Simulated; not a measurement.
F₂H₄N₂Si

```xyz
9

Si   -0.3267   -0.0933    0.7104
N     1.0244    0.0352   -0.5230
N    -1.3454    0.1368   -0.5252
H    -0.0184    0.1714   -1.1301
F    -0.0395    0.9782    1.8491
F    -0.1443   -1.4727    1.4791
H     1.6306    0.8451   -0.4926
H     1.5605   -0.7954   -0.7402
H    -2.3411    0.1948   -0.6276
```

A transition-state structure; geometry: PBE0-D4/def2-TZVP.

These are results of an electronic-structure code, RKS PBE0-D4/def2-TZVPP, not measurements.

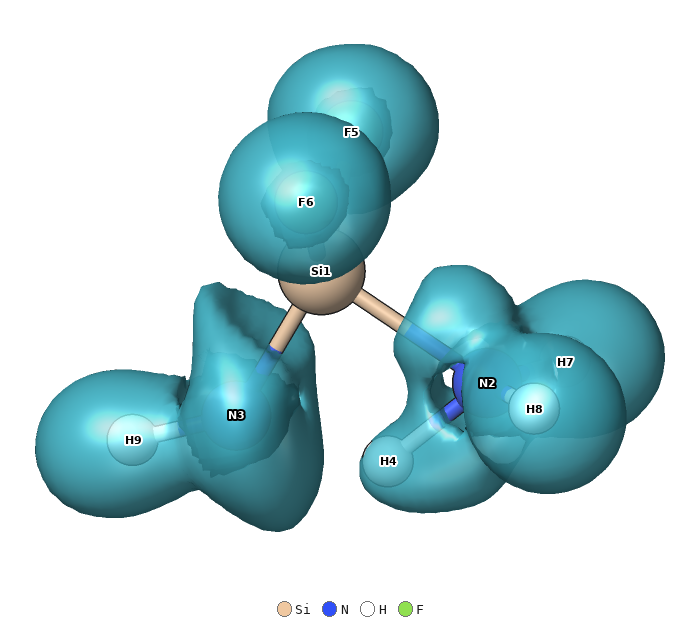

Figure 1. Isosurface of the electron localisation function at 0.75 (cyan), seen at a tilt. Only the valence region is drawn (cores and ρ < 0.01 e/Å³ removed).

What do the ELF domains correspond to?

At this value the surface marks out two regions wrapped around F (its lone pairs, merged into a ring or cap), one joined region spread over several atoms (H, N), in which their bonds and any lone pairs are merged and one joined region spread over several atoms (H, N, Si), in which their bonds and any lone pairs are merged. Along the contacts the grid gives the following. Si–F (1.59 Å): the ELF peaks at about 0.85 in the valence shell of F, 0.6 Å from its nucleus, and is about 0.55 at the midpoint. Si–N (1.62 Å): the ELF peaks at about 0.85 between the atoms (a short, strongly polar bond).

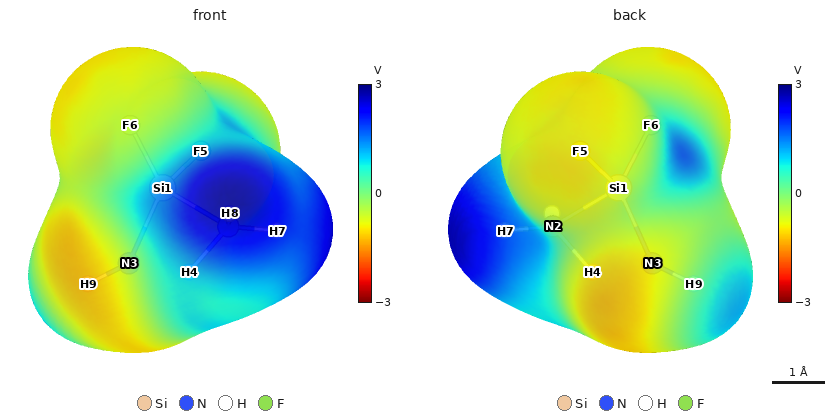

Figure 2. The molecular electrostatic potential painted on the density surface at 0.002 e/bohr³, seen from the front and from behind; red is negative and blue positive.

Describe the electrostatic potential map.

The most negative region (about −1.3 V) lies over N3, the most positive (about +2.7 V) over H7 and H8. N3 is a likely acceptor of a hydrogen bond.

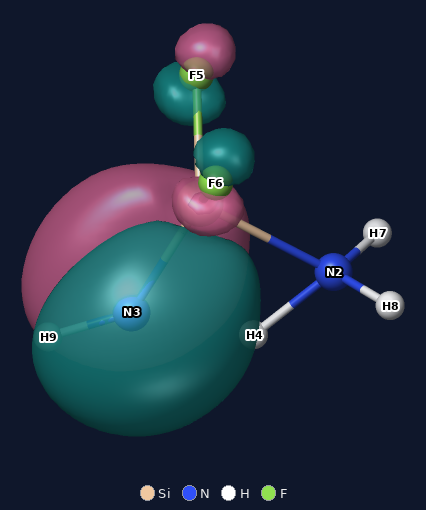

Figure 3. The HOMO at ±0.1 Å⁻³ᐟ² (teal and pink are the two phases), seen at a tilt.

What is the character of this orbital?

By Hirshfeld shares it lies mainly on N3 (about 70 %) and Si1 (about 15 %). Its energy is −6.99 eV.

Timing: a run of the PBE0-D4/def2-TZVPP calculation behind this (9 atoms in its input) needed 1.9 s of wall time on 4 threads of Arm Neoverse V2. The command was `dft run in.yaml --threads 4 --pin off --events-out ev --progress --plain --max-ram 9574MiB`. The host was shared, so the time is rough. The program was a development build.
